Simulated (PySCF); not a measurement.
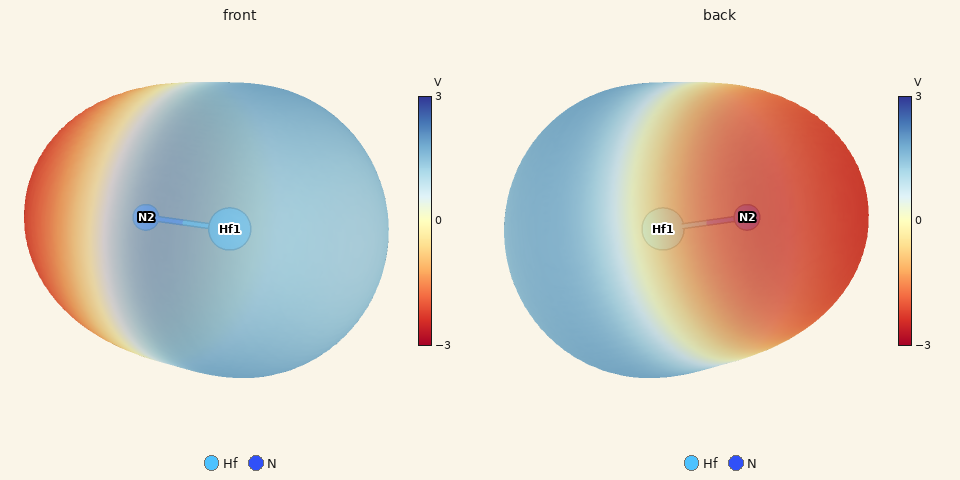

*HfN (doublet). The molecular electrostatic potential painted on the density surface at 0.001 e/bohr³, seen from the front and from behind; the colour scale runs from red (negative) to blue (positive).*

Core potentials replace the inner electrons of Hf.

Computed with PBE0/def2-TZVPPD, non-relativistic Hamiltonian with scalar-relativistic core potentials where named, at a bond length of 1.716 Å in PySCF.

```json
{"atom": "Hf", "x (Å)": "0.0000", "y (Å)": "0.0000", "z (Å)": "-0.1239"}
{"atom": "N", "x (Å)": "0.0000", "y (Å)": "0.0000", "z (Å)": "1.5921"}
```

Question: Describe the electrostatic potential map.

Answer: The most negative region (about −2.3 V, or −53 kcal/mol for a unit charge) lies over N2, the most positive (about +1.7 V, or +39 kcal/mol for a unit charge) over Hf1. N2 is a likely acceptor of a hydrogen bond.
